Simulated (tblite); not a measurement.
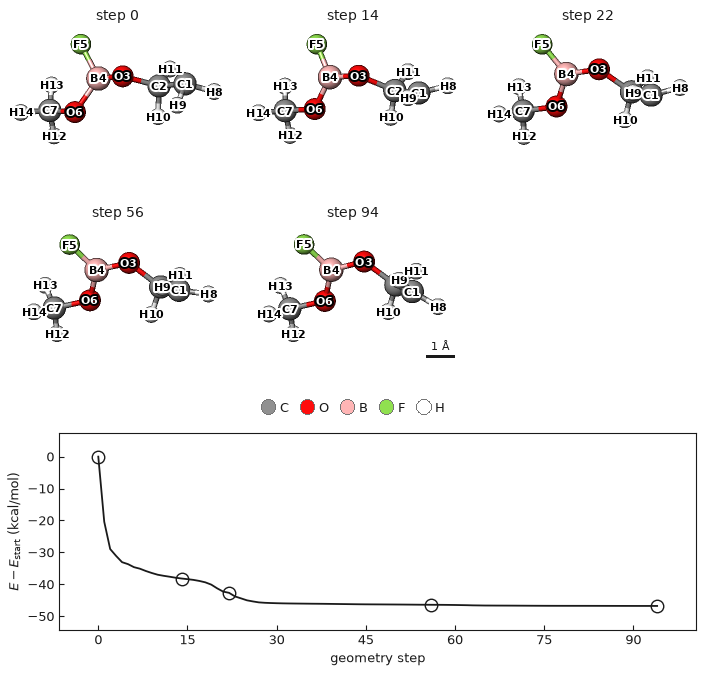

Frames of a relaxation of C3H7BFO2 (multiplicity 2), marked on the history of the run. A ball-and-stick model, seen from a free direction.

Method: GFN2-xTB geometry optimisation, gas phase in tblite. 

Describe the path.

Answer. H9 moves most after the best rigid fit: 0.92 Å. By element the largest moves are H 0.92 Å, F 0.87 Å, O 0.74 Å, C 0.48 Å, B 0.28 Å. Some distances before and after: O3–B4 1.469 → 1.335 Å, B4–O6 1.472 → 1.349 Å, B4–F5 1.436 → 1.343 Å, C1–C2 1.523 → 1.469 Å. Bond angles that change, for instance: H8–C1–H9 103.9° → 120.6°, C2–O3–B4 112.2° → 123.6°, C2–C1–H9 110.9° → 120.0°. Groups turn about C2–O3 by about 55°, O6–C7 by about 50°. After 94 geometry steps the energy has fallen by 46.8 kcal/mol. From step 0 to 14: C and H atoms move most (0.34 Å), energy −38.2 kcal/mol. From step 14 to 22: F5 moves most (0.57 Å), energy −4.49 kcal/mol. From step 22 to 56: H8 moves most (0.34 Å), energy −3.74 kcal/mol. From step 56 to 94: H8 moves most (0.48 Å), energy −0.37 kcal/mol.

Timing: the GFN2-xTB geometry optimisation behind this (14 atoms in its input) took 0.54 s of wall time on one thread of Intel Xeon at 2.7 GHz, with a peak memory of 0.18 GiB. The host was shared with other jobs.
